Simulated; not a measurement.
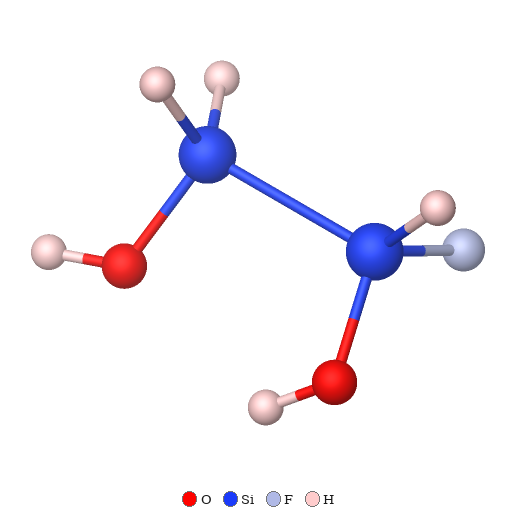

Starting geometry of the run.

Input file:

```yaml
crystal:
  periodic: [false, false, false]
  atoms:
    - {symbol: O, position_ang: [-1.518432, 0.514119, -0.738151]}
    - {symbol: Si, position_ang: [-0.930773, -0.209932, 0.639070]}
    - {symbol: Si, position_ang: [1.370069, -0.175319, 0.155021]}
    - {symbol: O, position_ang: [1.476225, 0.043802, -1.461825]}
    - {symbol: F, position_ang: [2.047571, 1.043341, 0.943211]}
    - {symbol: H, position_ang: [-2.461243, 0.668945, -0.811077]}
    - {symbol: H, position_ang: [-1.472472, -1.591403, 0.792945]}
    - {symbol: H, position_ang: [-1.315771, 0.554204, 1.858987]}
    - {symbol: H, position_ang: [2.167176, -1.374834, 0.495428]}
    - {symbol: H, position_ang: [0.720650, 0.475978, -1.870709]}
basis:
  gaussian: {orbitals: def2-SVP}
hamiltonian: {xc: {name: r2SCAN}, dispersion: d4}
md: {timestep: 2 fs, n_steps: 30, ensemble: nvt_langevin, temperature: 700, initial_velocities: maxwell_boltzmann, friction: 0.01, seed: 441}
```

Command:

```sh
dft run in.yaml --threads 2 --pin off --events-out ev --progress --plain --max-ram 32768MiB --backend cpu
```

What the program printed (its end):

```
mean field -22635.68123230 eV, -831.8459422712 hartree, gradient 1.7e-5 eV, S^2 0.000000; 1 other end points of the search recorded, 0 dependent functions left out
the calculation of the forces begins
reference -22635.68124268 eV, -831.8459426527 hartree; 29, 29 occupied and 74, 74 virtual orbitals, 1116 factors
md step    30: t =    60.00 fs  T =   495.4 K  F+E_penalty+E_count = -22635.73393575 eV  E_kin = 0.640413 eV  (28 SCF iters, 5 dispersion substeps)
Total energy: -22635.73394613 eV, -831.8478794689 hartree
Atom 0 at    -1.344666     0.366220    -1.217230 Å, force     0.653911    -0.589900     0.121800 eV/Å
Atom 1 at    -1.092928     0.107285     0.432057 Å, force     0.733569     0.051572    -0.850132 eV/Å
Atom 2 at     1.308717    -0.192267     0.170300 Å, force    -0.578273     0.811211    -0.158617 eV/Å
Atom 3 at     1.499621     0.320783    -1.459102 Å, force     0.383139    -0.310690     1.770079 eV/Å
Atom 4 at     1.910740     0.881913     1.327674 Å, force    -0.081932    -1.107034    -1.235066 eV/Å
Atom 5 at    -2.139048     0.564547    -1.701867 Å, force    -0.681121     0.091658     0.083686 eV/Å
Atom 6 at    -1.761405    -1.096054     1.084436 Å, force    -0.101258     0.503509    -0.213742 eV/Å
Atom 7 at    -1.466627     1.453079     0.978091 Å, force    -0.009214    -0.298771     0.651718 eV/Å
Atom 8 at     1.945563    -1.600784     0.325334 Å, force    -0.255568     1.149542    -0.119406 eV/Å
Atom 9 at     0.912751     1.074005    -1.641597 Å, force    -0.063253    -0.301098    -0.050321 eV/Å
Dipole moment:    -0.572063    -0.011232    -0.112013 e Å
```

Self-consistency was reached.

The calculation behind this (10 atoms in its input) took 3.1 min on 2 threads (processor not recorded). The program was a development build.
